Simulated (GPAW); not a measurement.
ZnBr2 (1T monolayer), treated twice.

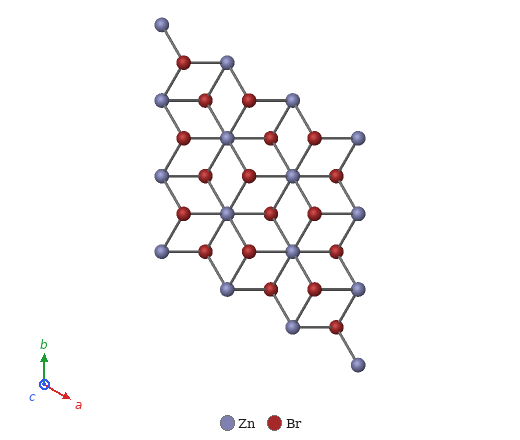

The structure (zinc blue, bromine red). 3×3×1 cells are drawn. Some periodic images of atoms are drawn too.

The cell holds 3 atoms: 1 Zn and 2 Br. Cell: a = 3.660 Å, b = 3.660 Å, c = 13.800 Å, α = 90.0°, β = 90.0°, γ = 120.0°. Vacuum lies along c.

```
Zn Br
1.0
     3.65986    0.00000    0.00000
    -1.82993    3.16953    0.00000
     0.00000    0.00000   13.80000
Zn Br
1 2
Direct
  0.00000 0.00000 0.50000
  0.33333 0.66667 0.60560
  0.66667 0.33333 0.39440
```

The structure was relaxed with LDA. The runs that relaxed it are not among those shown.

The first (GPAW, one-shot HSE06 on LDA, PAW, 9×9×1 mesh, static) moved the gap on the mesh from 3.46 eV to 4.88 eV.

What gap does the second give (GPAW, one-shot PBE0 on LDA, PAW, 9×9×1 mesh, static)?

5.68 eV, that is +0.80 eV from the first. A hybrid holds a fixed share of exchange, and no screening is computed.

Wall times in the study that this comes from, which may hold more runs than are used here (GPAW, ZnBr2, 3 atoms, k-mesh 9×9×1, cutoff 600 eV), all on 8 MPI ranks of Intel Xeon Platinum 8375C at 2.90GHz (Ice Lake), shared host:

| run | level | wall time |
| --- | --- | --- |
| SCF | LDA | 12 s |
| hybrid levels | HSE06 on LDA | 12 s |
| hybrid levels | PBE0 on LDA | 16 s |

Each time is that of one step. Some steps read the files of earlier runs, which need not all be listed here.

[Paths, hosts, dates, memory and timing lines, banners, echoed tables and standing remarks are left out of the program output.]

[Logs are printed without paths, hosts, clocks, repeated set-up lines and the standing remarks that a program may print on its own settings, such as how far it seeks lower states.]

[Runs of the session that timed out or met a known fault of the program may be left out.]

[Hosts, paths, dates, database ids (printed as entryN), source tags and the programs' standing remarks are cut or masked in the printed files.]
